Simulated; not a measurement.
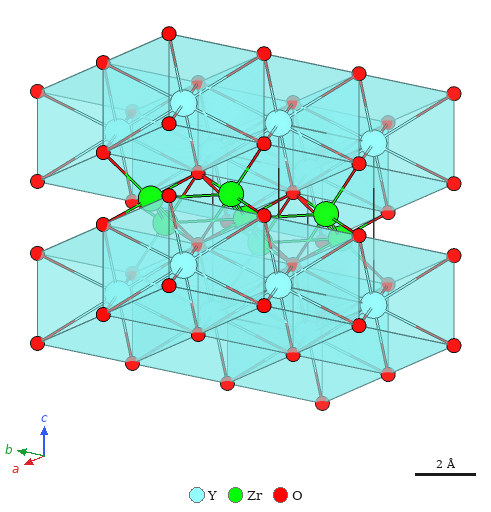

This is the input geometry for a relaxation of crystalline YZr2O2 (a generated structure, set up in P4/mmm). The picture is a polyhedral view of the cell of the calculation, repeated 1 × 2 × 1 with one cell outlined, seen from a free direction.

All numbers below come from DFT PBE, scalar-relativistic, plane waves, PAW.

Input file:
```yaml
crystal:
  lattice:
    - [3.8907015469, 0.0, 0.0]
    - [0.0, 3.8907015469, 0.0]
    - [0.0, 0.0, 5.7262291938]
  atoms:
    - { symbol: "Y", position: [0.0, 0.0, 0.0] }
    - { symbol: Zr, position: [0.5, 0.0, 0.5] }
    - { symbol: Zr, position: [0.0, 0.5, 0.5] }
    - { symbol: O, position: [0.5, 0.5, 0.722184176] }
    - { symbol: O, position: [0.5, 0.5, 0.277815824] }
basis:
  ecutwfc: 420
kpoints:
  mp_grid: { grid: [10, 10, 8] }
hamiltonian:
  xc: pbe
scf:
  occupations: { method: gaussian, width: 0.1 }
output:
  forces: true
  stress: true
  eigenvalues: true
  write_density: true
  write_potential: true
  elf: true
  volumetric_format: npy
relax:
  adjacent_minimum: "off"
  f_tol: 0.01
  max_steps: 80
  cell: { stress_tol: 0.05 }
```

Launched with:
```bash
dft run input.yaml --threads 1 --pin off --max-ram 2560MiB --backend cpu --events-out ev --progress --plain --runs-dir out
```

### Predict the outcome.

The energy falls by 0.3 meV per atom in 1 accepted move (3 points after the start). The largest force component goes from 0.075 to 0.0016 eV/Å. The pressure goes from −0.12 to −0.01 GPa. The line search rejected the trial step at point 1 of the run, counted from 0. At 1 point the geometry stayed and the basis and grid were re-selected for the new cell (energy shift of less than 0.05 meV per atom at most each time). The atoms keep their places relative to the cell (all moves are under 0.005 Å). The drawn cell changes as follows: a = b 3.891 → 3.897 Å (+0.2 %), c 5.726 → 5.700 Å (−0.5 %); the volume changes by −0.1 %. Near-neighbour distances that change, for instance: Y1–Zr2 3.461 → 3.452 Å, Zr2–Zr3 2.751 → 2.756 Å. The space group stays P4/mmm (No. 123). Cost: 84 s on 1 thread of Intel(R) Xeon(R) Processor @ 2.70GHz, with other jobs on the host, peak memory 0.54 GiB.

Step by step:

```csv
step,"E − E(0), meV/atom","largest force component, eV/Å","pressure, GPa","volume, Å³/atom",note
0,0.00,0.0747,-0.12,17.336,
1,0.01,0.0492,-0.08,17.310,rejected
2,-0.36,0.0016,-0.01,17.315,
3,-0.32,0.0016,-0.01,17.315,"same geometry, new basis"
```

The structure at the end:

```
CELL_PARAMETERS angstrom
3.89732 0.00000 0.00000
0.00000 3.89732 0.00000
0.00000 0.00000 5.69974
ATOMIC_POSITIONS crystal
Y 0.00000 0.00000 0.00000
Zr 0.50000 0.00000 0.50000
Zr 0.00000 0.50000 0.50000
O 0.50000 0.50000 0.72171
O 0.50000 0.50000 0.27829
```
